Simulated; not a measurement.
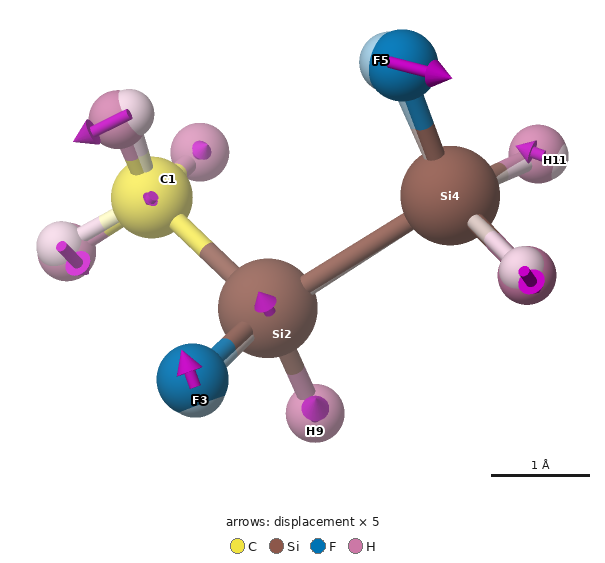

A relaxation of CH6F2Si2. The starting structure is drawn faded, the final one solid; purple arrows show the displacements, magnified 5 times. The two geometries are superimposed by the best rigid fit.

A ball-and-stick model, seen from a free direction.

The start comes from PBE-D4/def2-SVP.

All numbers below come from RKS PBE0-D4/def2-TZVP.

The input:
```yaml
crystal:
  periodic: [false, false, false]
  atoms:
    - {symbol: C, position_ang: [-1.086024, -0.469102, 1.256468]}
    - {symbol: Si, position_ang: [0.534396, -0.624285, 0.322952]}
    - {symbol: F, position_ang: [1.781361, -0.224701, 1.327881]}
    - {symbol: Si, position_ang: [0.558585, 0.875324, -1.495225]}
    - {symbol: F, position_ang: [-0.106542, 2.286166, -0.951725]}
    - {symbol: H, position_ang: [-1.921784, -0.854462, 0.636529]}
    - {symbol: H, position_ang: [-1.293472, 0.592531, 1.497472]}
    - {symbol: H, position_ang: [-1.057311, -1.050842, 2.199980]}
    - {symbol: H, position_ang: [0.768418, -2.040300, -0.139197]}
    - {symbol: H, position_ang: [1.940461, 1.169208, -2.015251]}
    - {symbol: H, position_ang: [-0.292788, 0.367463, -2.631984]}
basis:
  gaussian: {orbitals: def2-TZVP}
hamiltonian: {xc: pbe0, dispersion: d4}
relax: {f_tol: 0.005, max_steps: 150}
```

What happened in the run?

Answer. After 11 geometry steps the energy has fallen by 0.086 eV. The largest force component goes from 1 to 0.0042 eV/Å. The largest move after the best rigid fit is that of F5, 0.16 Å. By element the largest moves are F 0.16 Å, H 0.14 Å, Si 0.06 Å, C 0.03 Å. Near-neighbour distances that change, for instance: Si2–F3 1.651 → 1.609 Å, C1–Si2 1.877 → 1.858 Å, Si2–H9 1.508 → 1.490 Å, C1–H6 1.110 → 1.094 Å. Bond angles that change, for instance: Si2–Si4–F5 106.6° → 109.7°, Si4–Si2–H9 111.1° → 108.6°, C1–Si2–Si4 109.9° → 112.3°. The run took of the order of 80 core-seconds on a shared host.

Hardware used: 4 threads of Intel Xeon 6975P-C. The machine was shared, and the program was a development build.
